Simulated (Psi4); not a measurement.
# wB97X/def2-SVP (core potential) run of Sb2H4

Aim: the vertical singlet–triplet gap of Sb2H4 at wB97X/def2-SVP (core potential), from 2 runs. 

Program for the calculation: Psi4 1.11.

### 1 The molecule

Sb2H4 has 6 atoms, charge 0, and is taken as a singlet. The shape comes from GFN2-xTB, which is rough for such elements, and wasn't checked as a minimum.

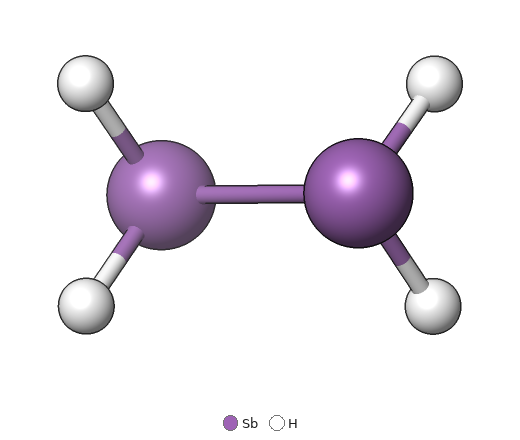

The structure, seen from a chosen angle (antimony purple, hydrogen white).

### 2 A single-point energy at wB97X/def2-SVP (core potential)

h4sb2.xyz

```xyz
6
H4Sb2
Sb     0.342520    -0.714290     1.130240
Sb    -0.331940     0.717660    -1.128840
H      1.807650    -1.148340     0.392500
H     -0.331070    -2.100670     0.424960
H      0.320110     2.112090    -0.415160
H     -1.807270     1.133560    -0.403710
```

h4sb2.py

```python
import psi4

psi4.set_memory(1600000000)
psi4.set_num_threads(1)
psi4.core.set_output_file('run.log', False)

with open('h4sb2.xyz') as f:
    atoms = ''.join(f.readlines()[2:])
mol = psi4.geometry('0 1\n' + atoms + 'symmetry c1')

psi4.set_options({
    'basis': 'def2-SVP',
    'puream': True,
    'e_convergence': 1e-09,
    'd_convergence': 1e-08,
    'scf_type': 'pk',
    'dft_radial_points': 99,
    'dft_spherical_points': 590,
})

E, wfn = psi4.energy("wb97x", return_wfn=True)
psi4.oeprop(wfn, "MAYER_INDICES", "DIPOLE", "LOWDIN_CHARGES", title="WB97X")
print(f'total energy {E:.8f} hartree = {E * 27.211386:.5f} eV')
```

Launch:

```bash
$ python h4sb2.py
```

run.log:

```text
[...]
    !!!  WARNING: ECP capability is in beta. Please check occupations closely.  !!!
[...]
  Running in c1 symmetry.
[...]
  Nuclear repulsion =  146.287533675235437
[...]
  Multiplicity = 1
[...]
  Nalpha       = 25
  Nbeta        = 25
[...]
    Number of basis functions: 72
[...]
   @RKS iter   1:  -482.86214151771719   -3.78192e+00   5.40167e-03 DIIS/ADIIS
[...]
   @RKS iter  11:  -482.96460025204340   -1.59162e-12   2.58776e-09 DIIS
[...]
    Orbital Energies [Eh]
    ---------------------
    Doubly Occupied:
       1A     -5.815289     2A     -5.815257     3A     -4.051457
       4A     -4.051411     5A     -4.051295     6A     -4.051081
       7A     -4.046010     8A     -4.045969     9A     -1.417147
      10A     -1.414630    11A     -1.413357    12A     -1.412081
      13A     -1.410943    14A     -1.409400    15A     -1.409023
      16A     -1.407864    17A     -1.405766    18A     -1.405365
      19A     -0.733973    20A     -0.651564    21A     -0.454735
      22A     -0.418754    23A     -0.397763    24A     -0.382404
      25A     -0.317223
[...]
  @RKS Final Energy:  -482.96460025204340
   => Energetics <=
    Nuclear Repulsion Energy =            146.2875336752354372
    One-Electron Energy =               -1134.1141908336421693
    Two-Electron Energy =                 532.5444399231871557
    DFT Exchange-Correlation Energy =     -27.6823830168238239
    Empirical Dispersion Energy =           0.0000000000000000
    VV10 Nonlocal Energy =                  0.0000000000000000
    Total Energy =                       -482.9646002520434536
[...]
 Multipole Moments:
 ------------------------------------------------------------------------------------
     Multipole            Electronic (a.u.)      Nuclear  (a.u.)        Total (a.u.)
 ------------------------------------------------------------------------------------
 L = 1.  Multiply by 2.5417464519 to convert [e a0] to [Debye]
 Dipole X            :          0.0475194           -0.0476854           -0.0001660
 Dipole Y            :          0.0142359           -0.0151740           -0.0009381
 Dipole Z            :          0.0071791           -0.0063250            0.0008541
 Magnitude           :                                                    0.0012795
[...]
```

The script printed:

```text
total energy -482.96460025 hartree = -13142.13616 eV
```

Wall time 8.1 s (1 thread of Intel Xeon 6975P-C (Granite Rapids), shared host); peak memory 0.88 GiB.

### 3 The triplet, same level

calc.inp

```
memory 1.6 GB

molecule m {
  0 3
  Sb
  Sb 1 2.758409
  H 1 1.69684 2 89.30341
  H 1 1.69505 3 87.30627 2 89.26761
  H 2 1.696745 1 89.32316 4 179.17946
  H 2 1.695696 5 87.30135 1 89.44902
  units angstrom
  symmetry c1
  no_reorient
  no_com
}

set globals {
  reference            uks
  puream               true
  e_convergence        1e-09
  d_convergence        1e-08
  scf_type             pk
  dft_radial_points    99
  dft_spherical_points 590
  maxiter              200
}

energy_value, wavefunction = energy('wb97x/def2-SVP', return_wfn=True)
```

Launch:

```bash
$ psi4 calc.inp calc.out -n 1
```

calc.out:

```text
[...]
    !!!  WARNING: ECP capability is in beta. Please check occupations closely.  !!!
[...]
  Running in c1 symmetry.
[...]
  Nuclear repulsion =  146.287525372294937
[...]
  Multiplicity = 3
[...]
  Nalpha       = 26
  Nbeta        = 24
[...]
    Number of basis functions: 72
[...]
   @UKS iter   1:  -482.68304819109301   -3.68952e+00   5.87494e-03 DIIS/ADIIS
[...]
   @UKS iter  14:  -482.81908368837861   -4.77485e-12   7.31292e-09 DIIS
[...]
   @S^2 Observed:                2.003578118E+00
[...]
    Orbital Energies [Eh]
    ---------------------
    Alpha Occupied:
       1A     -5.824215     2A     -5.824145     3A     -4.061965
       4A     -4.061708     5A     -4.059155     6A     -4.059087
       7A     -4.054324     8A     -4.054253     9A     -1.428118
      10A     -1.424469    11A     -1.422361    12A     -1.421942
      13A     -1.418798    14A     -1.418609    15A     -1.417947
      16A     -1.417823    17A     -1.415211    18A     -1.414770
      19A     -0.751996    20A     -0.673628    21A     -0.462708
      22A     -0.426658    23A     -0.417384    24A     -0.406899
      25A     -0.364328    26A     -0.177327
    Alpha Virtual:
[...]
  @UKS Final Energy:  -482.81908368837861
   => Energetics <=
    Nuclear Repulsion Energy =            146.2875253722949367
    One-Electron Energy =               -1133.5892417144386854
    Two-Electron Energy =                 532.1612642751493922
    DFT Exchange-Correlation Energy =     -27.6786316213842412
    Empirical Dispersion Energy =           0.0000000000000000
    VV10 Nonlocal Energy =                  0.0000000000000000
    Total Energy =                       -482.8190836883786119
[...]
 Multipole Moments:
 ------------------------------------------------------------------------------------
     Multipole            Electronic (a.u.)      Nuclear  (a.u.)        Total (a.u.)
 ------------------------------------------------------------------------------------
 L = 1.  Multiply by 2.5417464519 to convert [e a0] to [Debye]
 Dipole X            :          0.0361649           -0.0355384            0.0006265
 Dipole Y            :          0.0353313           -0.0346537            0.0006776
 Dipole Z            :         -0.0079491            0.0089622            0.0010131
 Magnitude           :                                                    0.0013704
[...]
```

It took 13 s on 1 thread of Intel Xeon 6975P-C (Granite Rapids), shared host; peak memory 0.88 GiB.

### 4 Results

Level: wB97X/def2-SVP (core potential).

```
                                        quantity          value
                           singlet: total energy  -482.96460 Eh
                          singlet: dipole moment         0.00 D
                            singlet: HOMO energy       -8.63 eV
                            singlet: LUMO energy        0.93 eV
                          singlet: HOMO–LUMO gap        9.56 eV
                           triplet: total energy  -482.81908 Eh
                          triplet: dipole moment         0.00 D
     triplet: HOMO energy (highest over α and β)       -4.83 eV
      triplet: LUMO energy (lowest over α and β)       -3.19 eV
                                   triplet: ⟨S²⟩          2.004
vertical energy of the triplet above the singlet       3.960 eV
```

What this shows: At this shape the triplet lies 3.96 eV (91 kcal/mol) above the singlet.
